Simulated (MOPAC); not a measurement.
**C12H16O2Zr (SMILES C[C]12[CH]3[CH]4[CH]5[CH]1[Zr]45321678([OH])([OH])[CH]2[CH]1[CH]6[C]7(C)[CH]28): PM6-D3H4 (COSMO benzene)**

Aim: the adiabatic singlet–triplet gap of C12H16O2Zr at PM6-D3H4 (COSMO benzene), from 2 runs. 

The results are computed with MOPAC 23.2.5.

3 further runs of the same task are left out: 2 that didn't finish, 1 set aside as unsound or not needed.

### Step 1. Starting point

The species is C12H16O2Zr (31 atoms), meant as a singlet with charge 0. SMILES: `C[C]12[CH]3[CH]4[CH]5[CH]1[Zr]45321678([OH])([OH])[CH]2[CH]1[CH]6[C]7(C)[CH]28`. The shape is that of a PBE0-D4/def2-TZVP optimisation. This is one conformer, not always the lowest. The run starts from this shape.

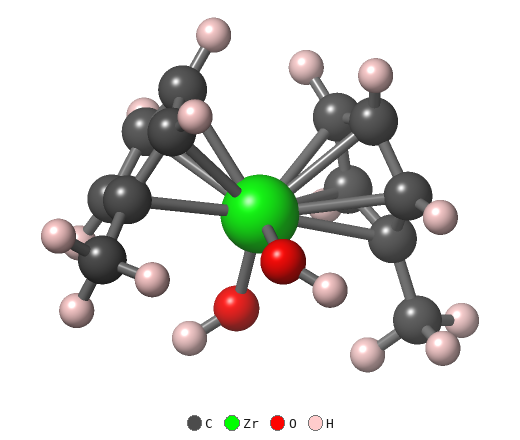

The structure, seen from a chosen angle (carbon dark grey, zirconium green, oxygen red, hydrogen pink).

### Step 2. A geometry optimisation at PM6-D3H4 (COSMO benzene)

mol.xyz reads:

```xyz
31
job C12H16O2Zr
C     -2.407000     2.149500     1.578800
C     -1.178800     2.182800     0.736600
C      0.154900     2.212000     1.212500
C      1.027200     2.253700     0.110100
C      0.242900     2.224400    -1.065200
C     -1.112100     2.193000    -0.670200
Zr    -0.049800    -0.027200     0.012300
O     -1.470000    -0.729200    -1.205500
O     -0.780900    -0.508800     1.808500
C      2.225000    -0.464600    -0.991000
C      2.307800    -0.818900     0.374700
C      1.513200    -1.970600     0.562900
C      0.921800    -2.324600    -0.665300
C      0.007100    -3.471000    -0.926100
C      1.363000    -1.378700    -1.622900
H     -3.297100     1.974300     0.971500
H     -2.544100     3.099500     2.103100
H     -2.336400     1.353000     2.322700
H      0.445200     2.175800     2.252600
H      2.105200     2.292800     0.155500
H      0.609700     2.238500    -2.081300
H     -1.960700     2.168200    -1.339000
H     -2.329100    -0.318100    -1.296300
H     -0.807200    -1.406900     2.137100
H      2.727200     0.365300    -1.465200
H      2.884600    -0.312200     1.134700
H      1.371500    -2.489200     1.500400
H      0.499400    -4.227900    -1.543400
H     -0.889500    -3.130900    -1.448800
H     -0.299500    -3.950800     0.005300
H      1.056800    -1.353000    -2.658700
```

input.mop reads:

```
CYCLES=200 EPS=2.27 PM6-D3H4 AUX(PRECISION=9) THREADS=1
job C12H16O2Zr

C  -2.40700 1  2.14950 1  1.57880 1
C  -1.17880 1  2.18280 1  0.73660 1
C   0.15490 1  2.21200 1  1.21250 1
C   1.02720 1  2.25370 1  0.11010 1
C   0.24290 1  2.22440 1 -1.06520 1
C  -1.11210 1  2.19300 1 -0.67020 1
Zr -0.04980 1 -0.02720 1  0.01230 1
O  -1.47000 1 -0.72920 1 -1.20550 1
O  -0.78090 1 -0.50880 1  1.80850 1
C   2.22500 1 -0.46460 1 -0.99100 1
C   2.30780 1 -0.81890 1  0.37470 1
C   1.51320 1 -1.97060 1  0.56290 1
C   0.92180 1 -2.32460 1 -0.66530 1
C   0.00710 1 -3.47100 1 -0.92610 1
C   1.36300 1 -1.37870 1 -1.62290 1
H  -3.29710 1  1.97430 1  0.97150 1
H  -2.54410 1  3.09950 1  2.10310 1
H  -2.33640 1  1.35300 1  2.32270 1
H   0.44520 1  2.17580 1  2.25260 1
H   2.10520 1  2.29280 1  0.15550 1
H   0.60970 1  2.23850 1 -2.08130 1
H  -1.96070 1  2.16820 1 -1.33900 1
H  -2.32910 1 -0.31810 1 -1.29630 1
H  -0.80720 1 -1.40690 1  2.13710 1
H   2.72720 1  0.36530 1 -1.46520 1
H   2.88460 1 -0.31220 1  1.13470 1
H   1.37150 1 -2.48920 1  1.50040 1
H   0.49940 1 -4.22790 1 -1.54340 1
H  -0.88950 1 -3.13090 1 -1.44880 1
H  -0.29950 1 -3.95080 1  0.00530 1
H   1.05680 1 -1.35300 1 -2.65870 1
```

Run with:

```bash
obabel mol.xyz -omop -xk "CYCLES=200 EPS=2.27 PM6-D3H4 AUX(PRECISION=9) THREADS=1" -O input.mop
mopac input.mop
```

input.out:

```text
MOPAC v23.2.5
PM6-D3H4 CALCULATION RESULTS
[...]
           Empirical Formula: C12 H16 O2 Zr  =    31 atoms
      MOLECULAR POINT GROUP   :   C2
[...]
 CYCLE:     1 TIME:   0.059 TIME LEFT:  2.00D  GRAD.:   186.565 HEAT: -143.1604
[...]
 CYCLE:    65 TIME:   0.027 TIME LEFT:  2.00D  GRAD.:     0.826 HEAT: -188.0769
[...]
     SCF FIELD WAS ACHIEVED
[...]
          FINAL HEAT OF FORMATION =       -188.07688 KCAL/MOL =    -786.91366 KJ/MOL
          VAN DER WAALS AREA      =        237.11 SQUARE ANGSTROMS
          DIELECTRIC ENERGY       =         -0.17309 EV
          COSMO AREA              =        237.11 SQUARE ANGSTROMS
          COSMO VOLUME            =        291.83 CUBIC ANGSTROMS
          GRADIENT NORM           =          0.82623          =       0.14839 PER ATOM
          IONIZATION POTENTIAL    =          7.790161 EV
          HOMO LUMO ENERGIES (EV) =         -7.790 -0.760
          NO. OF FILLED LEVELS    =         40
          MOLECULAR WEIGHT        =        283.4772         POINT GROUP:  C2
[...]
                             CARTESIAN COORDINATES
   1    C       -2.436760350     2.505224453     1.573436272
   2    C       -1.200483103     2.309898956     0.771163125
   3    C        0.137073413     2.249120985     1.296748425
   4    C        1.045564714     2.238404035     0.189161469
   5    C        0.276009089     2.259868198    -1.020509447
   6    C       -1.113360631     2.313565450    -0.658071903
   7   Zr       -0.213489459    -0.120629391     0.072051822
   8    O       -1.653321503    -0.670563279    -1.103557236
   9    O       -0.803906536    -0.702878731     1.824288202
  10    C        2.188814364    -0.452172492    -1.054089971
  11    C        2.336350313    -0.843693537     0.317433050
  12    C        1.604724487    -2.066149298     0.507889338
  13    C        0.993831755    -2.417098890    -0.737916575
[...]
              NET ATOMIC CHARGES AND DIPOLE CONTRIBUTIONS
  ATOM NO.   TYPE          CHARGE      No. of ELECS.   s-Pop       p-Pop       d-Pop
    1          C          -0.468971        4.4690     1.08483     3.38414
    2          C           0.021892        3.9781     1.07602     2.90209
    3          C          -0.272709        4.2727     1.09854     3.17417
    4          C          -0.210816        4.2108     1.09502     3.11579
    5          C          -0.236502        4.2365     1.09295     3.14355
    6          C          -0.253721        4.2537     1.09951     3.15421
    7         Zr           1.051197        2.9488     0.20178     1.07173     1.67530
    8          O          -0.539497        6.5395     1.55594     4.98356
    9          O          -0.539940        6.5399     1.55625     4.98369
   10          C          -0.210099        4.2101     1.09490     3.11520
   11          C          -0.236654        4.2367     1.09282     3.14384
   12          C          -0.254770        4.2548     1.09963     3.15514
[...]
 DIPOLE           X         Y         Z       TOTAL
 POINT-CHG.    -2.960    -1.613     0.832     3.472
 HYBRID         0.429     0.241    -0.126     0.508
 SUM           -2.532    -1.371     0.706     2.964
[...]
 * JOB ENDED NORMALLY *
[...]
```

It took 2.5 s on 1 thread of Arm Neoverse N1, shared host.

The path in brief:

| step | energy from the first frame kept (eV) | largest force (eV/Å) |
| --- | --- | --- |
| 0 | 0.0000 | 2.4784 |
| 3 | -0.8585 | 1.4848 |
| 6 | -1.5652 | 1.1350 |
| 9 | -1.6697 | 1.2002 |
| 12 | -1.7596 | 0.6303 |
| 15 | -1.7845 | 0.6467 |
| 18 | -1.8121 | 0.3468 |
| 21 | -1.8318 | 0.2853 |
| 24 | -1.8688 | 0.1765 |
| 27 | -1.8884 | 0.2813 |
| 30 | -1.9013 | 0.1487 |
| 33 | -1.9139 | 0.3022 |
| 36 | -1.9231 | 0.0972 |
| 39 | -1.9294 | 0.0917 |
| 42 | -1.9348 | 0.0772 |
| 45 | -1.9386 | 0.0709 |
| 48 | -1.9406 | 0.0532 |
| 51 | -1.9435 | 0.0387 |
| 54 | -1.9457 | 0.0447 |
| 57 | -1.9465 | 0.0270 |
| 60 | -1.9472 | 0.0220 |
| 63 | -1.9477 | 0.0179 |
| 64 | -1.9478 | 0.0131 |

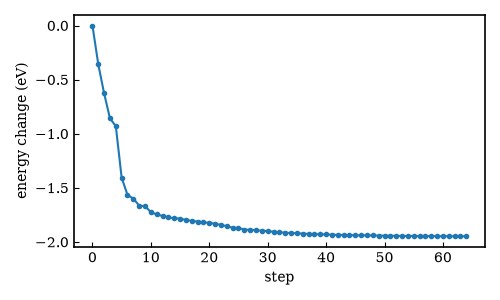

Energy along the run.

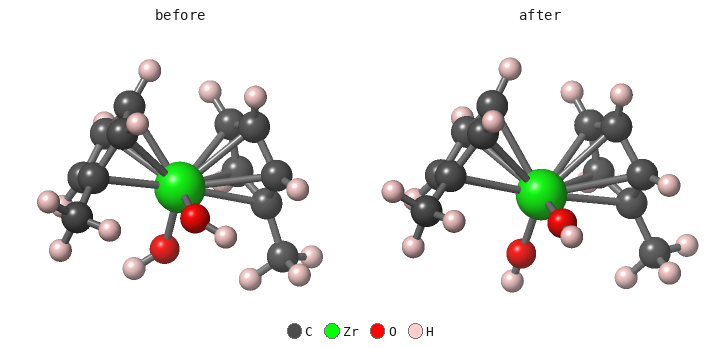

Before and after, at one scale.

After the run. Some bond lengths: C1–C2 1.487 Å, C2–C3 1.438 Å, C3–C4 1.433 Å, C4–C5 1.434 Å, C2–C6 1.432 Å, C5–C6 1.437 Å, C4–Zr7 2.677 Å, C5–Zr7 2.665 Å, Zr7–O8 1.938 Å, Zr7–O9 1.939 Å, Zr7–C10 2.674 Å, Zr7–C11 2.662 Å, C10–C11 1.434 Å, C11–C12 1.437 Å, C12–C13 1.431 Å, C13–C14 1.487 Å. Some angles: C1–C2–C3 125.6°, C1–C2–C6 126.1°, C3–C2–C6 108.0°, C2–C3–C4 107.9°, C3–C4–C5 108.2°, C3–C4–Zr7 75.1°, C5–C4–Zr7 74.0°, C4–C5–C6 107.9°, C4–C5–Zr7 74.9°, C6–C5–Zr7 75.7°.

### Step 3. The triplet

mol.xyz, as its differences from that of step 2:

```diff
@@ -1,3 +1,3 @@
 31
-job C12H16O2Zr
+C12H16O2Zr, PM6-D3H4
 C     -2.407000     2.149500     1.578800
```

calc.mop reads:

```
PM6-D3H4 EPS=2.27 CYCLES=200 UHF TRIPLET AUX(PRECISION=6) T=10M THREADS=1
C12H16O2Zr, PM6-D3H4

C  -2.40700 1  2.14950 1  1.57880 1
C  -1.17880 1  2.18280 1  0.73660 1
C   0.15490 1  2.21200 1  1.21250 1
C   1.02720 1  2.25370 1  0.11010 1
C   0.24290 1  2.22440 1 -1.06520 1
C  -1.11210 1  2.19300 1 -0.67020 1
Zr -0.04980 1 -0.02720 1  0.01230 1
O  -1.47000 1 -0.72920 1 -1.20550 1
O  -0.78090 1 -0.50880 1  1.80850 1
C   2.22500 1 -0.46460 1 -0.99100 1
C   2.30780 1 -0.81890 1  0.37470 1
C   1.51320 1 -1.97060 1  0.56290 1
C   0.92180 1 -2.32460 1 -0.66530 1
C   0.00710 1 -3.47100 1 -0.92610 1
C   1.36300 1 -1.37870 1 -1.62290 1
H  -3.29710 1  1.97430 1  0.97150 1
H  -2.54410 1  3.09950 1  2.10310 1
H  -2.33640 1  1.35300 1  2.32270 1
H   0.44520 1  2.17580 1  2.25260 1
H   2.10520 1  2.29280 1  0.15550 1
H   0.60970 1  2.23850 1 -2.08130 1
H  -1.96070 1  2.16820 1 -1.33900 1
H  -2.32910 1 -0.31810 1 -1.29630 1
H  -0.80720 1 -1.40690 1  2.13710 1
H   2.72720 1  0.36530 1 -1.46520 1
H   2.88460 1 -0.31220 1  1.13470 1
H   1.37150 1 -2.48920 1  1.50040 1
H   0.49940 1 -4.22790 1 -1.54340 1
H  -0.88950 1 -3.13090 1 -1.44880 1
H  -0.29950 1 -3.95080 1  0.00530 1
H   1.05680 1 -1.35300 1 -2.65870 1
```

Run with:

```bash
obabel mol.xyz -omop -xk "PM6-D3H4 EPS=2.27 CYCLES=200 UHF TRIPLET AUX(PRECISION=6) T=10M THREADS=1" -O calc.mop
mopac calc.mop
```

calc.out, cut to the lines that bear on the results:

```text
MOPAC v23.2.5
PM6-D3H4 CALCULATION RESULTS
[...]
           Empirical Formula: C12 H16 O2 Zr  =    31 atoms
      MOLECULAR POINT GROUP   :   C2
[...]
 CYCLE:     1 TIME:   0.215 TIME LEFT: 10.00M  GRAD.:   243.871 HEAT: -94.91597
[...]
 CYCLE:    70 TIME:   0.035 TIME LEFT:  9.95M  GRAD.:     0.939 HEAT: -154.6741
[...]
     SCF FIELD WAS ACHIEVED
[...]
          FINAL HEAT OF FORMATION =       -154.67413 KCAL/MOL =    -647.15656 KJ/MOL
          VAN DER WAALS AREA      =        241.29 SQUARE ANGSTROMS
          DIELECTRIC ENERGY       =         -0.14982 EV
          COSMO AREA              =        241.29 SQUARE ANGSTROMS
          COSMO VOLUME            =        299.74 CUBIC ANGSTROMS
          GRADIENT NORM           =          0.93908          =       0.16866 PER ATOM
          IONIZATION POTENTIAL    =          5.858610 EV
          ALPHA SOMO LUMO (EV)    =         -5.859  1.301
          BETA  SOMO LUMO (EV)    =         -8.240 -1.120
          NO. OF ALPHA ELECTRONS  =         41
          NO. OF BETA  ELECTRONS  =         39
          MOLECULAR WEIGHT        =        283.4772         POINT GROUP:  C1
[...]
                             CARTESIAN COORDINATES
   1    C       -2.414685678     2.748851376     1.609996556
[...]
              NET ATOMIC CHARGES AND DIPOLE CONTRIBUTIONS
  ATOM NO.   TYPE          CHARGE      No. of ELECS.   s-Pop       p-Pop       d-Pop
    1          C          -0.482594        4.4826     1.08627     3.39632
    2          C           0.097983        3.9020     1.07359     2.82843
    3          C          -0.247025        4.2470     1.09560     3.15142
    4          C          -0.153348        4.1533     1.09023     3.06312
    5          C          -0.177712        4.1777     1.09073     3.08699
    6          C          -0.218251        4.2183     1.09731     3.12094
    7         Zr           0.159780        3.8402     0.93960     1.13131     1.76931
    8          O          -0.464077        6.4641     1.55397     4.91011
    9          O          -0.463607        6.4636     1.55359     4.91001
   10          C          -0.078539        4.0785     1.12073     2.95781
   11          C          -0.086938        4.0869     1.11975     2.96719
   12          C          -0.230358        4.2304     1.11125     3.11911
[...]
                    (S**2)  =    2.086138
[...]
 * JOB ENDED NORMALLY *
[...]
```

Wall time 3.6 s (1 thread of Arm Neoverse N1, shared host).

The path in brief:

| step | energy from the first frame kept (eV) | largest force (eV/Å) |
| --- | --- | --- |
| 0 | 0.0000 | 3.7285 |
| 3 | -1.0338 | 2.6306 |
| 6 | -1.6335 | 3.7064 |
| 9 | -2.0352 | 1.9681 |
| 12 | -2.1985 | 0.9767 |
| 15 | -2.2578 | 1.3225 |
| 18 | -2.3156 | 0.6610 |
| 21 | -2.3769 | 0.4657 |
| 24 | -2.4230 | 0.4531 |
| 27 | -2.4579 | 0.5467 |
| 30 | -2.4895 | 0.3165 |
| 33 | -2.5282 | 0.1978 |
| 36 | -2.5445 | 0.2220 |
| 39 | -2.5562 | 0.1011 |
| 42 | -2.5656 | 0.0814 |
| 45 | -2.5745 | 0.0854 |
| 48 | -2.5805 | 0.0507 |
| 51 | -2.5832 | 0.0372 |
| 54 | -2.5853 | 0.0412 |
| 57 | -2.5863 | 0.0294 |
| 60 | -2.5874 | 0.0374 |
| 63 | -2.5895 | 0.0319 |
| 66 | -2.5904 | 0.0271 |
| 69 | -2.5914 | 0.0144 |

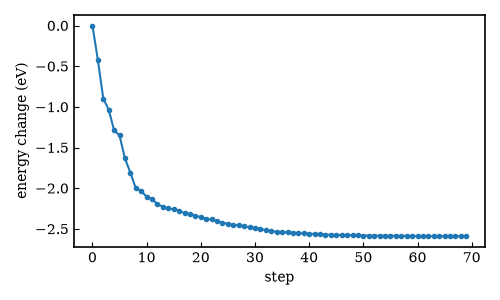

Energy along the run.

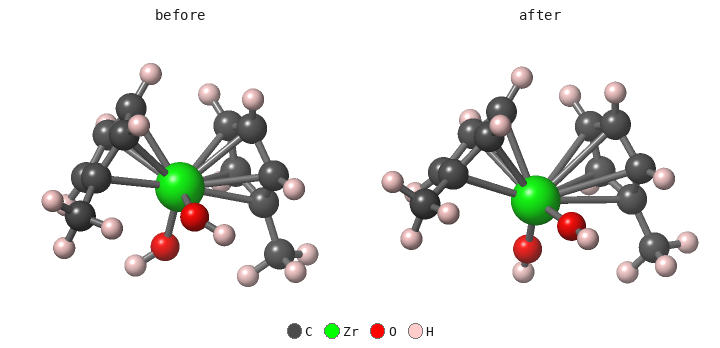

Before and after, at one scale.

After the run. Some bond lengths: C1–C2 1.488 Å, C2–C3 1.440 Å, C3–C4 1.441 Å, C4–C5 1.444 Å, C2–C6 1.443 Å, C5–C6 1.436 Å, C2–Zr7 2.630 Å, C3–Zr7 2.614 Å, C4–Zr7 2.589 Å, C5–Zr7 2.600 Å, C6–Zr7 2.624 Å, Zr7–O8 1.914 Å, Zr7–O9 1.913 Å, C10–C11 1.491 Å, C11–C12 1.381 Å, Zr7–C13 2.947 Å. Some angles: C1–C2–C3 125.8°, C1–C2–C6 125.3°, C1–C2–Zr7 126.4°, C3–C2–C6 108.1°, C3–C2–Zr7 73.4°, C6–C2–Zr7 73.8°, C2–C3–C4 107.8°, C2–C3–Zr7 74.7°, C4–C3–Zr7 73.0°, C3–C4–C5 108.1°.

### Step 4. What came out

Level: PM6-D3H4 (COSMO benzene).

| quantity | value |
| --- | --- |
| singlet: dipole moment | 2.96 D |
| singlet: HOMO energy | -7.79 eV |
| singlet: LUMO energy | -0.76 eV |
| singlet: HOMO–LUMO gap | 7.03 eV |
| singlet: heat of formation | -188.1 kcal/mol |
| triplet: dipole moment | 3.64 D |
| triplet: HOMO energy (over α and β) | -5.86 eV |
| triplet: LUMO energy (over α and β) | -1.12 eV |
| triplet: heat of formation | -154.7 kcal/mol |
| triplet: ⟨S²⟩ | 2.086 |
| adiabatic energy of the triplet above the singlet (no zero-point term) | 1.448 eV |

What this shows: The adiabatic energy of the triplet above the singlet (no zero-point term) is 1.45 eV (33 kcal/mol). The optimisation (singlet) took 64 steps and changed the energy by -1.948 eV. The optimisation (triplet) took 69 steps and changed the energy by -2.591 eV.
